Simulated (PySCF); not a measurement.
Excited-state calculation of C$_{3}$H$_{12}$N$_{2}$Si

- system: C$_{3}$H$_{12}$N$_{2}$Si, SMILES CCC[SiH](N)N
- method: TDDFT wB97X/MINI, vertical, gas phase, core orbitals frozen in the response (PySCF 2.14.0)

Some settings of this run were made unusual or wrong on purpose. The geometry comes from this level: GFN2-xTB.

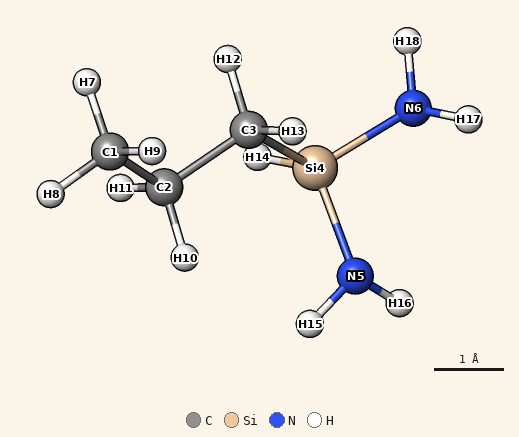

The input geometry (ball-and-stick view, seen at a tilt; atoms are numbered from 1 in the order of the input). Bond lengths as drawn: C–C 1.52 to 1.53 Å, C–H 1.09 Å, C–Si 1.91 Å, H–N 1.01 Å, H–Si 1.47 Å and N–Si 1.73 Å.

Input file:
```
{"job": {"kind": "uv", "xc": "wB97X", "basis": "MINI", "nstates": 12, "ntriplets": 5, "tda": false, "scf": {"aux": "def2-universal-jfit", "max_cycle": 94}}, "charge": 0, "multiplicity": 1}
C      2.760784    -0.302238    -0.151944
C      1.366587     0.199904    -0.511054
C      0.273917    -0.538962     0.254969
Si    -1.491539    -0.013688    -0.232513
N     -1.654629     1.644863     0.218970
N     -2.799752    -0.774290     0.602559
H      2.859027    -1.358742    -0.394763
H      3.523439     0.247902    -0.699933
H      2.947182    -0.177816     0.913120
H      1.302777     1.267478    -0.289369
H      1.205766     0.077045    -1.584758
H      0.391102    -1.610623     0.079089
H      0.432955    -0.385566     1.324288
H     -1.724538    -0.352613    -1.646764
H     -0.974055     2.298831    -0.130964
H     -2.575356     2.047912     0.151568
H     -2.971294    -0.488369     1.553012
H     -2.881131    -1.774711     0.532829
```

The first line tells a small driver script what to run in PySCF; the rest is the geometry in Å.

Command:
```bash
OMP_NUM_THREADS=1 python <driver script> task.json out
```

Output:
```
final grid: 132000 points
cycle   1  E = -516.7638303325  dE =  8.654e-01  |g| = 4.600e-01  |ddm| = 5.769e+00
cycle   2  E = -516.8134512974  dE = -4.962e-02  |g| = 2.875e-01  |ddm| = 1.262e+00
cycle   3  E = -516.8387296797  dE = -2.528e-02  |g| = 2.108e-02  |ddm| = 4.886e-01
cycle   4  E = -516.8389291182  dE = -1.994e-04  |g| = 9.648e-03  |ddm| = 6.175e-02
cycle   5  E = -516.8389630055  dE = -3.389e-05  |g| = 8.863e-04  |ddm| = 2.112e-02
cycle   6  E = -516.8389634799  dE = -4.744e-07  |g| = 3.158e-04  |ddm| = 3.018e-03
cycle   7  E = -516.8389635252  dE = -4.529e-08  |g| = 1.004e-04  |ddm| = 8.406e-04
cycle   8  E = -516.8389635310  dE = -5.756e-09  |g| = 1.927e-05  |ddm| = 3.432e-04
cycle   9  E = -516.8389635312  dE = -2.362e-10  |g| = 5.773e-06  |ddm| = 6.712e-05
converged SCF energy = -516.8389635312

Static polarisability (au): isotropic 45.785, principal 37.472 46.367 53.516

Singlet excitations
state   eV       nm        f      main configurations
  1   8.6980    142.5   0.04527   H->L 0.56, H-1->L 0.32
  2   8.8115    140.7   0.05331   H-1->L 0.51, H->L 0.32, H-1->L+2 0.10
  3  10.2236    121.3   0.00071   H->L+2 0.52, H-1->L+2 0.35
  4  10.4346    118.8   0.01744   H-1->L+1 0.36, H-1->L+2 0.29, H->L+2 0.21
  5  10.6092    116.9   0.04417   H-1->L+1 0.41, H-1->L+2 0.21, H->L+2 0.14
  6  10.9586    113.1   0.28199   H->L+1 0.79, H-1->L+1 0.14
  7  12.0654    102.8   0.02807   H-2->L 0.50, H->L+3 0.30
  8  12.2648    101.1   0.02466   H->L+3 0.42, H-2->L 0.37
  9  12.6614     97.9   0.06839   H-1->L+3 0.43, H-3->L 0.18, H-6->L 0.12
 10  12.8682     96.3   0.13563   H-1->L+4 0.17, H-3->L 0.15, H-4->L 0.13
 11  12.9632     95.6   0.15646   H-1->L+4 0.17, H-3->L 0.13, H-4->L 0.12
 12  13.1712     94.1   0.08144   H->L+10 0.30, H->L+5 0.16, H->L+9 0.09

Triplet excitations (Tamm-Dancoff, eV): 7.6705 7.7709 9.4016 9.6135 9.8392
```

Outcome:

```tsv
quantity	value
outcome	converged
total energy	−516.838964 hartree
HOMO	−9.86 eV
LUMO	4.68 eV
dipole moment	0.69 D
mean polarisability	45.79 a.u.
lowest singlet excitation	8.70 eV
hardware	1 CPU thread, shared host
wall time	10 s
peak memory	0.39 GiB
```

Diagnosis:

Some settings of this run were drawn to be unusual or wrong. It converged; results that depend on the unusual settings are not reference values.

Hardware: one thread of Arm Neoverse N1. The machine was shared with other jobs.
